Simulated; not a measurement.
## Nudged elastic band, with input and output: SiNH2F3

System: SiNH2F3.
Method: RKS BLYP-D4/def2-SVP.

It belongs to a series of runs on one base structure; here: band between the two ends. Figures and captions count atoms from 1; the log counts them from 0 in places.

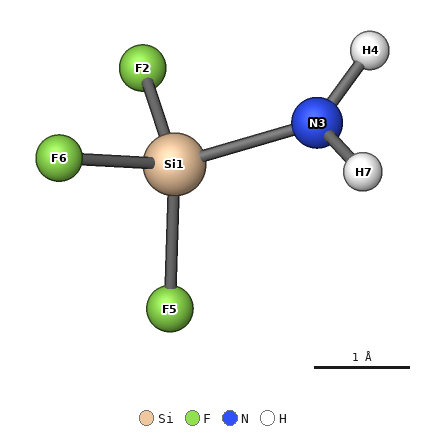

Figure 1. The starting structure (ball-and-stick view, seen at a tilt; atoms are numbered from 1 in the order of the input). Bond lengths as drawn: F–Si 1.62 Å, H–N 1.02 Å and N–Si 1.69 Å.

### The input
```yaml
crystal:
  periodic: [false, false, false]
  atoms:
    - { symbol: Si, position_ang: [-0.418447, 0.098339, 0.458242] }
    - { symbol: F, position_ang: [0.389196, 0.686835, 1.730454] }
    - { symbol: "N", position_ang: [0.698868, -0.208209, -0.778721] }
    - { symbol: H, position_ang: [1.690318, 0.009918, -0.672195] }
    - { symbol: F, position_ang: [-1.575652, 1.154945, 0.044416] }
    - { symbol: F, position_ang: [-1.233251, -1.218682, 0.934028] }
    - { symbol: H, position_ang: [0.449066, -0.523145, -1.716223] }
basis:
  gaussian: { orbitals: def2-SVP }
hamiltonian:
  xc: blyp
  dispersion: d4
neb:
  order_check: false
  images: 5
  f_tol: 0.03
  max_iterations: 60
  final_atoms:
    - { symbol: Si, position_ang: [-0.40452487, 0.09992098, 0.46703677] }
    - { symbol: F, position_ang: [0.36192323, 0.60652558, 1.79877205] }
    - { symbol: "N", position_ang: [0.74228982, -0.2680557, -0.73037905] }
    - { symbol: H, position_ang: [1.57165857, 0.31345192, -0.86737912] }
    - { symbol: F, position_ang: [-1.47599651, 1.26441855, 0.10336406] }
    - { symbol: F, position_ang: [-1.29168455, -1.21294804, 0.79436315] }
    - { symbol: H, position_ang: [0.49643231, -0.80331229, -1.56577685] }
  initial_path:
    images:
      - { positions_ang: [[-0.418447, 0.098339, 0.458242], [0.389196, 0.686835, 1.730454], [0.698868, -0.208209, -0.778721], [1.690318, 0.009918, -0.672195], [-1.575652, 1.154945, 0.044416], [-1.233251, -1.218682, 0.934028], [0.449066, -0.523145, -1.716223]] }
      - { positions_ang: [[-0.48840456, 0.05364553, 0.35086941], [0.57765444, 0.64652719, 1.55267978], [0.67530299, -0.22362093, -0.81631173], [1.58390008, 0.08186042, -0.40940528], [-1.61340225, 1.14834408, 0.10324122], [-1.26167023, -1.18112885, 0.98100314], [0.52671752, -0.52562645, -1.76207554]] }
      - { positions_ang: [[-0.55836211, 0.00895207, 0.24349681], [0.76611289, 0.60621939, 1.37490556], [0.65173799, -0.23903286, -0.85390245], [1.47748215, 0.15380285, -0.14661556], [-1.65115249, 1.14174315, 0.16206643], [-1.29008947, -1.14357569, 1.02797829], [0.60436905, -0.5281079, -1.80792808]] }
      - { positions_ang: [[-0.62831967, -0.0357414, 0.13612422], [0.95457133, 0.56591158, 1.19713133], [0.62817298, -0.25444479, -0.89149318], [1.37106423, 0.22574527, 0.11617416], [-1.68890274, 1.13514223, 0.22089165], [-1.3185087, -1.10602254, 1.07495343], [0.68202057, -0.53058935, -1.85378062]] }
      - { positions_ang: [[-0.5537214, 0.00947939, 0.2464284], [0.75702196, 0.57944958, 1.39767824], [0.66621193, -0.25898176, -0.83778847], [1.43792901, 0.25498082, -0.21167693], [-1.617934, 1.17823434, 0.18171579], [-1.30956732, -1.14166437, 0.98142334], [0.62015782, -0.621497, -1.75777936]] }
      - { positions_ang: [[-0.47912314, 0.05470018, 0.35673259], [0.55947259, 0.59298758, 1.59822515], [0.70425088, -0.26351873, -0.78408376], [1.50479379, 0.28421637, -0.53952803], [-1.54696526, 1.22132644, 0.14253992], [-1.30062593, -1.1773062, 0.88789324], [0.55829506, -0.71240465, -1.66177811]] }
      - { positions_ang: [[-0.40452487, 0.09992098, 0.46703677], [0.36192323, 0.60652558, 1.79877205], [0.74228982, -0.2680557, -0.73037905], [1.57165857, 0.31345192, -0.86737912], [-1.47599651, 1.26441855, 0.10336406], [-1.29168455, -1.21294804, 0.79436315], [0.49643231, -0.80331229, -1.56577685]] }
```

Hardware: 2 threads of Arm Neoverse V1, 24 GiB of memory available, shared host.

Launched with:
```bash
dft run input.yaml --threads 2 --pin off --max-ram 3072MiB --backend cpu --events-out ev --progress --plain --runs-dir out
```

### Output
```
Engine: dft, aarch64-unknown-linux-gnu
Functional definition: BLYP
  parameter beta = 0.0042
  parameter a = 0.04918
  parameter b = 0.132
  parameter c = 0.2533
  parameter d = 0.349
  exchange = b88_x(beta = beta)
  correlation = lyp_c(a = a, b = b, c = c, d = d)
928 factors; their error is unknown
mean field evaluation 1: about -17534.1308 eV, gradient 8.0e1 eV
mean field evaluation 2: about -17509.4275 eV, gradient 1.3e2 eV
mean field evaluation 4: about -17545.3103 eV, gradient 6.5e0 eV
mean field evaluation 8: about -17545.3866 eV, gradient 1.4e-1 eV
mean field evaluation 16: about -17545.3185 eV, gradient 2.3e-4 eV
mean field -17545.31845834 eV, -644.7785607000 hartree, gradient 3.1e-5 eV, S^2 0.000000; 0 other end points of the search recorded, 0 dependent functions left out
the calculation of the forces begins
reference -17545.31872297 eV, -644.7785704251 hartree; 25, 25 occupied and 59, 59 virtual orbitals, 928 factors
928 factors; their error is unknown
mean field evaluation 32: about -17545.3236 eV, gradient 1.2e-3 eV
mean field -17545.32359847 eV, -644.7787495962 hartree, gradient 1.6e-5 eV, S^2 0.000000; 0 other end points of the search recorded, 0 dependent functions left out
[... from here on the field's lines of each further geometry are left out, up to the last ...]
NEB iter   1: max|band force component| = 3.536e0 eV/Å  barrier→ = 3.0351 eV  barrier← = 3.0402 eV  Δτ_max = 0.2000 Å  (189 SCF iters)
NEB iter   2: max|band force component| = 2.487e0 eV/Å  barrier→ = 2.7503 eV  barrier← = 2.7554 eV  Δτ_max = 0.1962 Å  (147 SCF iters)
NEB iter   3: max|band force component| = 6.656e0 eV/Å  barrier→ = 1.8654 eV  barrier← = 1.8705 eV  Δτ_max = 0.0997 Å  (154 SCF iters)
NEB iter   4: max|band force component| = 2.926e0 eV/Å  barrier→ = 1.5856 eV  barrier← = 1.5906 eV  Δτ_max = 0.1824 Å  (149 SCF iters)
NEB iter   5: max|band force component| = 2.580e0 eV/Å  barrier→ = 1.1350 eV  barrier← = 1.1401 eV  Δτ_max = 0.1971 Å  (142 SCF iters)
NEB iter   6: max|band force component| = 1.195e0 eV/Å  barrier→ = 0.4684 eV  barrier← = 0.4735 eV  Δτ_max = 0.1723 Å  (151 SCF iters)
NEB iter   7: max|band force component| = 1.497e0 eV/Å  barrier→ = 0.1790 eV  barrier← = 0.1841 eV  Δτ_max = 0.0868 Å  (142 SCF iters)
NEB iter   8: max|band force component| = 4.905e-1 eV/Å  barrier→ = 0.0958 eV  barrier← = 0.1009 eV  CI = image 3  Δτ_max = 0.1719 Å  (136 SCF iters)
NEB iter   9: max|band force component| = 6.536e-1 eV/Å  barrier→ = 0.0349 eV  barrier← = 0.0399 eV  CI = image 3  Δτ_max = 0.0863 Å  (137 SCF iters)
NEB iter  10: max|band force component| = 1.311e-1 eV/Å  barrier→ = 0.0069 eV  barrier← = 0.0120 eV  CI = image 3  Δτ_max = 0.1034 Å  (137 SCF iters)
NEB iter  11: max|band force component| = 8.489e-2 eV/Å  barrier→ = 0.0073 eV  barrier← = 0.0124 eV  CI = image 3  Δτ_max = 0.1710 Å  (136 SCF iters)
NEB iter  12: max|band force component| = 1.679e-1 eV/Å  barrier→ = 0.0085 eV  barrier← = 0.0135 eV  CI = image 3  Δτ_max = 0.0860 Å  (140 SCF iters)
NEB iter  13: max|band force component| = 9.704e-2 eV/Å  barrier→ = 0.0052 eV  barrier← = 0.0102 eV  CI = image 3  Δτ_max = 0.0578 Å  (136 SCF iters)
NEB iter  14: max|band force component| = 6.360e-2 eV/Å  barrier→ = 0.0018 eV  barrier← = 0.0068 eV  CI = image 3  Δτ_max = 0.0861 Å  (136 SCF iters)
NEB iter  15: max|band force component| = 5.162e-1 eV/Å  barrier→ = 0.0017 eV  barrier← = 0.0068 eV  CI = image 4  Δτ_max = 0.0428 Å  (134 SCF iters)
NEB iter  16: max|band force component| = 1.421e-1 eV/Å  barrier→ = 0.0002 eV  barrier← = 0.0053 eV  CI = image 3  Δτ_max = 0.0858 Å  (136 SCF iters)
NEB iter  17: max|band force component| = 3.961e-1 eV/Å  barrier→ = 0.0000 eV  barrier← = 0.0051 eV  CI = image 2  Δτ_max = 0.0756 Å  (137 SCF iters)
NEB iter  18: max|band force component| = 4.147e-2 eV/Å  barrier→ = -0.0002 eV  barrier← = 0.0049 eV  CI = image 2  Δτ_max = 0.0948 Å  (138 SCF iters)
NEB iter  19: max|band force component| = 3.353e-2 eV/Å  barrier→ = -0.0002 eV  barrier← = 0.0049 eV  CI = image 2  Δτ_max = 0.0732 Å  (130 SCF iters)
the calculation of the forces begins
reference -17545.32310094 eV, -644.7787313126 hartree; 25, 25 occupied and 59, 59 virtual orbitals, 928 factors
928 factors; their error is unknown
mean field evaluation 896: about -17545.3187 eV, gradient 6.9e-5 eV
mean field -17545.31866755 eV, -644.7785683882 hartree, gradient 1.5e-5 eV, S^2 0.000000; 1 other end points of the search recorded, 0 dependent functions left out
the calculation of the forces begins
reference -17545.31893200 eV, -644.7785781066 hartree; 25, 25 occupied and 59, 59 virtual orbitals, 928 factors
NEB iter  20: max|band force component| = 7.428e-3 eV/Å  barrier→ = -0.0002 eV  barrier← = 0.0049 eV  CI = image 2  Δτ_max = 0.0000 Å  (274 SCF iters)
```

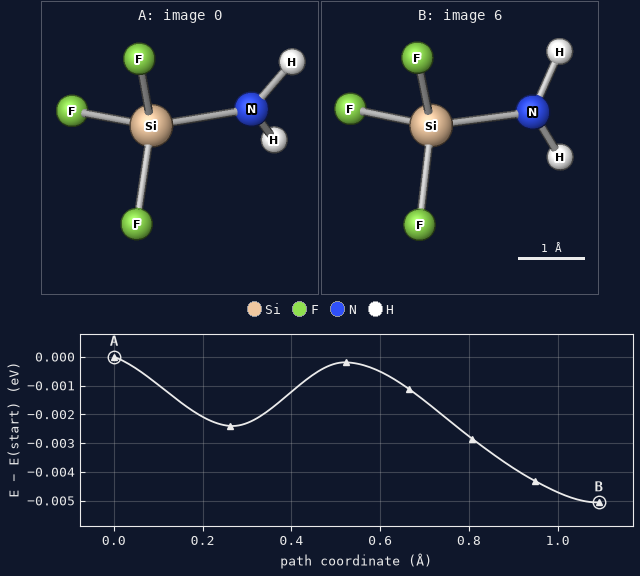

Figure 2. Images of the last band (counted from 0; ball-and-stick, seen at a tilt) above the energy along the path; the line is a cubic interpolation that uses the forces. No image lies above both ends; the end is 0.005 eV below the start. The path is 1.09 Å long. The band converged in 20 iterations.

```
WARN: NEB: the barrier is in doubt: the path turns back at the climbing image. Check it with more images (neb.images), a lower neb.f_tol or relaxed end points
Total energy: -17545.60616054 eV, -644.7891335608 hartree
Atom 0 at    -0.416837     0.095557     0.460029 Å, force     0.002448     0.001086     0.000701 eV/Å
Atom 1 at     0.399899     0.672935     1.731901 Å, force     0.001430     0.000727     0.002135 eV/Å
Atom 2 at     0.688831    -0.168126    -0.796861 Å, force    -0.007242     0.000070     0.002866 eV/Å
Atom 3 at     1.683625     0.026237    -0.683423 Å, force     0.004034     0.000968     0.001524 eV/Å
Atom 4 at    -1.591065     1.147458     0.083220 Å, force     0.000017    -0.001479    -0.001413 eV/Å
Atom 5 at    -1.208655    -1.241173     0.922238 Å, force    -0.000320     0.000076    -0.001324 eV/Å
Atom 6 at     0.444300    -0.532887    -1.717104 Å, force    -0.000368    -0.001447    -0.004488 eV/Å
Dipole moment:     0.406216    -0.102118    -0.469718 e Å
this run last wrote the band of iteration 20 to [file]
```

### The last band as extended XYZ (Å, eV, eV/Å)
```
7
Properties=species:S:1:pos:R:3:forces:R:3 image=0 energy=-17545.60570
Si   -0.4184    0.0983    0.4582    0.0074  -0.0075  -0.0148
F     0.3892    0.6868    1.7305    0.0037   0.0038   0.0074
N     0.6989   -0.2082   -0.7787    0.0285   0.0057  -0.0132
H     1.6903    0.0099   -0.6722   -0.0291  -0.0024   0.0053
F    -1.5757    1.1549    0.0444   -0.0076   0.0202  -0.0011
F    -1.2333   -1.2187    0.9340   -0.0035  -0.0169   0.0090
H     0.4491   -0.5231   -1.7162    0.0005  -0.0029   0.0075
7
Properties=species:S:1:pos:R:3:forces:R:3 image=1 energy=-17545.60810
Si   -0.4106    0.0845    0.4648   -0.0002   0.0013  -0.0019
F     0.3883    0.6419    1.7564    0.0027  -0.0023  -0.0008
N     0.7219   -0.2622   -0.7522   -0.0062   0.0036   0.0043
H     1.6358    0.1931   -0.7557    0.0049   0.0082   0.0020
F    -1.5324    1.1916    0.0778   -0.0007   0.0045   0.0031
F    -1.2595   -1.2297    0.8800    0.0014  -0.0013  -0.0064
H     0.4566   -0.6192   -1.6711   -0.0019  -0.0140  -0.0003
7
Properties=species:S:1:pos:R:3:forces:R:3 image=2 energy=-17545.60590
Si   -0.4168    0.0956    0.4600    0.0024   0.0011   0.0007
F     0.3999    0.6729    1.7319    0.0014   0.0007   0.0021
N     0.6888   -0.1681   -0.7969   -0.0072   0.0001   0.0029
H     1.6836    0.0262   -0.6834    0.0040   0.0010   0.0015
F    -1.5911    1.1475    0.0832    0.0000  -0.0015  -0.0014
F    -1.2087   -1.2412    0.9222   -0.0003   0.0001  -0.0013
H     0.4443   -0.5329   -1.7171   -0.0004  -0.0014  -0.0045
7
Properties=species:S:1:pos:R:3:forces:R:3 image=3 energy=-17545.60683
Si   -0.4150    0.0910    0.4618    0.0009  -0.0003   0.0010
F     0.4003    0.6468    1.7442   -0.0008  -0.0018   0.0012
N     0.7027   -0.2282   -0.7728    0.0064  -0.0031  -0.0030
H     1.6644    0.1084   -0.7149   -0.0062   0.0061  -0.0039
F    -1.5516    1.1852    0.0848    0.0029   0.0008  -0.0004
F    -1.2513   -1.2266    0.8951   -0.0029   0.0005  -0.0015
H     0.4506   -0.5766   -1.6980   -0.0004  -0.0021   0.0066
7
Properties=species:S:1:pos:R:3:forces:R:3 image=4 energy=-17545.60855
Si   -0.4119    0.0914    0.4628   -0.0042  -0.0008   0.0017
F     0.3870    0.6466    1.7555   -0.0010  -0.0016   0.0006
N     0.7207   -0.2605   -0.7512    0.0086   0.0022  -0.0042
H     1.6355    0.1933   -0.7597   -0.0078   0.0027  -0.0056
F    -1.5291    1.2041    0.0783    0.0041   0.0029   0.0014
F    -1.2660   -1.2214    0.8721   -0.0018  -0.0012  -0.0015
H     0.4639   -0.6535   -1.6578    0.0022  -0.0042   0.0076
7
Properties=species:S:1:pos:R:3:forces:R:3 image=5 energy=-17545.61003
Si   -0.4093    0.0977    0.4635   -0.0001   0.0002  -0.0001
F     0.3732    0.6317    1.7750   -0.0006  -0.0015   0.0011
N     0.7332   -0.2717   -0.7370    0.0008  -0.0001   0.0007
H     1.6085    0.2497   -0.8081   -0.0017   0.0038  -0.0033
F    -1.4989    1.2395    0.0834    0.0014   0.0017   0.0009
F    -1.2864   -1.2109    0.8336   -0.0006   0.0000  -0.0020
H     0.4798   -0.7360   -1.6105    0.0007  -0.0042   0.0026
7
Properties=species:S:1:pos:R:3:forces:R:3 image=6 energy=-17545.61076
Si   -0.4045    0.0999    0.4670   -0.0034  -0.0023  -0.0003
F     0.3619    0.6065    1.7988   -0.0030  -0.0004  -0.0010
N     0.7423   -0.2681   -0.7304    0.0160   0.0034  -0.0286
H     1.5717    0.3135   -0.8674   -0.0239  -0.0190  -0.0009
F    -1.4760    1.2644    0.1034    0.0041   0.0001   0.0008
F    -1.2917   -1.2129    0.7944    0.0011  -0.0001   0.0009
H     0.4964   -0.8033   -1.5658    0.0091   0.0183   0.0289
```

### Key numbers

| quantity | value |
| --- | --- |
| outcome | converged |
| highest image above the start | 0.000 eV |
| highest image above the end | 0.005 eV |
| wall time | 2.1 min (CPU time 4 min) |
| peak memory | 0.086 GiB |

Whether the highest image is a saddle point, and of what order, was not checked.
